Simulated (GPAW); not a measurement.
# 2H-CrSTe monolayer in an electric field, part 2 of 2

How does 2H-CrSTe monolayer screen a perpendicular field?

GPAW 26.7.0; GPAW, PAW setups; layer in a repeated cell with vacuum, relaxation of atoms and in-plane cell (the session's first sound run).

So far. Step 8 (Field on): The dipole is now -0.0520 e Å, against -0.081 in the run without a field. Step 9 (In a field): The dipole is now -0.0232 e Å, against -0.081 in the run without a field.

### Step 10. In a field

Level of this step: GPAW, PAW setups; slab in vacuum (GPAW).

File run.py:

```python
import json
import numpy as np
from ase import Atoms
from gpaw import GPAW, PW
from gpaw.external import ConstantElectricField

slab = Atoms(
    ['Te', 'Cr', 'S'],
    positions=[
        [-0.00000, 1.88768, 7.00000],
        [-0.00000, -0.00000, 8.81299],
        [-0.00000, 1.88768, 10.17627]],
    cell=[[3.26957, 0.0, 0.0], [-1.63478, 2.83153, 0.0], [0.0, 0.0, 17.1763]],
    pbc=[True, True, False])

slab.calc = GPAW(mode=PW(400), xc='PBE', kpts={'size': (9, 9, 1), 'gamma': True},
                 occupations={'name': 'fermi-dirac', 'width': 0.05}, nbands='160%',
                 convergence={'density': 1e-05}, maxiter=200,
                 poissonsolver={'dipolelayer': 'xy'},
                 external=ConstantElectricField(0.3, [0, 0, 1]),
                 symmetry={'tolerance': 1e-3}, txt='slab.txt')
result = {}
energy = slab.get_potential_energy()
fermi = slab.calc.get_fermi_level()
v = slab.calc.get_electrostatic_potential().mean((0, 1)) - fermi
n = slab.calc.get_pseudo_density().mean((0, 1))
L = slab.cell[2, 2]
z = np.arange(len(v)) * L / len(v)
low, high = slab.positions[:, 2].min(), slab.positions[:, 2].max()
below, above = np.interp([low - 4.8, high + 4.8], z, v)
slopes = [np.interp(x, z, np.gradient(v, z)) for x in (low - 4.8, high + 4.8)]
eps = np.array([[slab.calc.get_eigenvalues(k, s) for k in range(len(slab.calc.get_ibz_k_points()))]
                for s in range(slab.calc.get_number_of_spins())]) - fermi
top, bottom = eps[eps < 0].max(), eps[eps > 0].min()
dipole = slab.get_dipole_moment()[2]
print(f'energy {energy:.4f} eV, Fermi level {fermi:.4f} eV, dipole {dipole:.5f} e A')
print(f'potential 4.8 A off the faces, from the Fermi level: lower {below:.4f} eV, upper {above:.4f} eV')
print(f'slope of the potential there: lower {slopes[0]:.5f}, upper {slopes[1]:.5f} eV/A')
print(f'nearest levels on the mesh: {top:.4f} and {bottom:.4f} eV')
print('magnetic moment', round(slab.get_magnetic_moment(), 3))
result.update(energy=energy, fermi=fermi, dipole=dipole, below=below, above=above, slopes=slopes, edges=[top, bottom],
              z=z.tolist(), v=v.tolist(), n=n.tolist(), positions=slab.positions.tolist(),
              forces=slab.get_forces(apply_constraint=False).tolist(), moments=slab.get_magnetic_moments().tolist())
json.dump(result, open('result.json', 'w'))
```

Started as:

```console
$ OMP_NUM_THREADS=1 OPENBLAS_NUM_THREADS=1 python run.py
```

Log:

```text
energy -17.5602 eV, Fermi level -0.1642 eV, dipole 0.00558 e A
potential 4.8 A off the faces, from the Fermi level: lower 4.9605 eV, upper 4.8516 eV
slope of the potential there: lower -0.00057, upper 0.00002 eV/A
nearest levels on the mesh: -0.1213 and 0.1197 eV
magnetic moment 0.0
```

It took 41 s on 1 thread of Arm Neoverse V1, shared host; peak memory 0.21 GiB.

The electrostatic potential energy of an electron (without an applied field's), less the Fermi level, planar mean by z:

| z (Å) | electrostatic potential energy of an electron (without an applied field's), less the Fermi level, planar mean (eV) |
| --- | --- |
| 0 | 4.91 |
| 1 | 4.96 |
| 2 | 4.96 |
| 3 | 4.96 |
| 4 | 4.94 |
| 5 | 4.63 |
| 6 | 0.0863 |
| 7 | -25.1 |
| 8 | -4.13 |
| 9 | -12.3 |
| 10 | -15.7 |
| 11 | 1.28 |
| 12 | 4.71 |
| 13 | 4.85 |
| 14 | 4.85 |
| 15 | 4.85 |
| 16 | 4.85 |
| 17 | 4.88 |

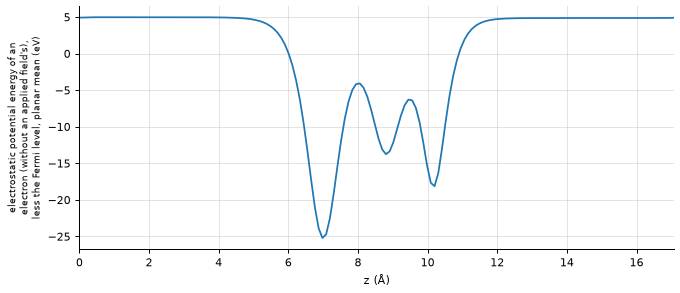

Electrostatic potential energy of an electron (without an applied field's), less the Fermi level, planar mean, plotted against z.

The dipole is now 0.00558 e Å, against -0.081 in the run without a field.

### Step 11. The series

The members are put on one axis.

This step: induced dipole against applied field (GPAW 26.7.0).

Dipole along the normal against field:

```
field (V/Å)  dipole along the normal (e·Å)
     -0.200                         -0.138
     -0.100                         -0.109
     -0.050                        -0.0950
      0.000                        -0.0808
      0.050                        -0.0663
      0.100                        -0.0520
      0.200                        -0.0232
      0.300                        0.00558
```

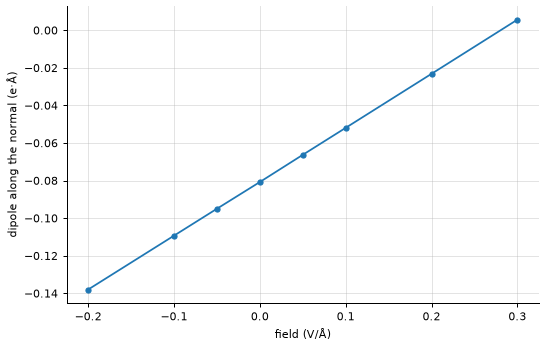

Dipole along the normal against field.

### Step 12. A changed run

One more run, with changed settings.

This step: GPAW, PAW setups; slab in vacuum (GPAW 26.7.0).

run.py, as its differences from that of step 10:

```diff
@@ -4,3 +4,2 @@
 from gpaw import GPAW, PW
-from gpaw.external import ConstantElectricField
 
@@ -16,6 +15,5 @@
 slab.calc = GPAW(mode=PW(400), xc='PBE', kpts={'size': (9, 9, 1), 'gamma': True},
-                 occupations={'name': 'fermi-dirac', 'width': 0.05}, nbands='160%',
-                 convergence={'density': 1e-05}, maxiter=200,
+                 occupations={'name': 'fermi-dirac', 'width': 1.0}, nbands='160%',
+                 convergence={'density': 1e-05}, maxiter=50,
                  poissonsolver={'dipolelayer': 'xy'},
-                 external=ConstantElectricField(0.3, [0, 0, 1]),
                  symmetry={'tolerance': 1e-3}, txt='slab.txt')
```

Log:

```text
energy -17.4914 eV, Fermi level -0.2422 eV, dipole -0.04174 e A
potential 4.8 A off the faces, from the Fermi level: lower 4.7029 eV, upper 5.5265 eV
slope of the potential there: lower -0.03401, upper 0.01888 eV/A
nearest levels on the mesh: -0.0481 and 0.3781 eV
magnetic moment 0.0
```

Elapsed: 15 s, on 1 thread; peak memory 0.17 GiB.

The run finished. A setting was moved off its sound value on purpose, so it serves as a test and not as the result.

The fault put into the input: a smearing of electronvolts (width = 1.0).

Side by side:

| quantity | this run | sound run | difference |
| --- | --- | --- | --- |
| dipole along the normal (e·Å) | -0.041740 | -0.080805 | 0.0391 |

The two runs differ clearly in the dipole along the normal: -0.0417 e·Å against -0.0808 e·Å.

### Step 13. What came out

- work function, upper and lower face: 5.640 and 4.063 eV
- dipole along the normal: -0.0808 e Å
- induced dipole per field: 0.287 e Å per V/Å
- out-of-plane polarisability per area, α/(ε0 A): 5.61 Å

What this shows: The field induces 0.287 e Å per V/Å, a polarisable thickness α/(ε0 A) of 5.61 Å beside 3.18 Å between the outermost nuclei. A perfect conductor would give the distance between its two image planes; a dielectric of thickness t gives t(1 - 1/ε). The two faces differ by 1.6 eV, the step that the slab's dipole makes (e p/(ε0 A) gives 1.6 eV), so the dipole layer is needed. The induced dipole is linear in the field over this range. The relaxation of atoms and cell ran in a fully periodic cell without the dipole layer, so the atoms of this polar layer felt a small spurious field. The runs had no spin polarisation, so a magnetic state, which thin layers of d-metal atoms can have, wasn't tested. The layer's cell and atoms come from the relaxation; spin-orbit coupling and temperature are left out.

[Logs are printed without paths, hosts, clocks, repeated set-up lines and the standing remarks that a program may print on its own settings, such as how far it seeks lower states.]

[Hosts, paths, dates, database ids (printed as entryN), source tags and the programs' standing remarks are cut or masked in the printed files.]
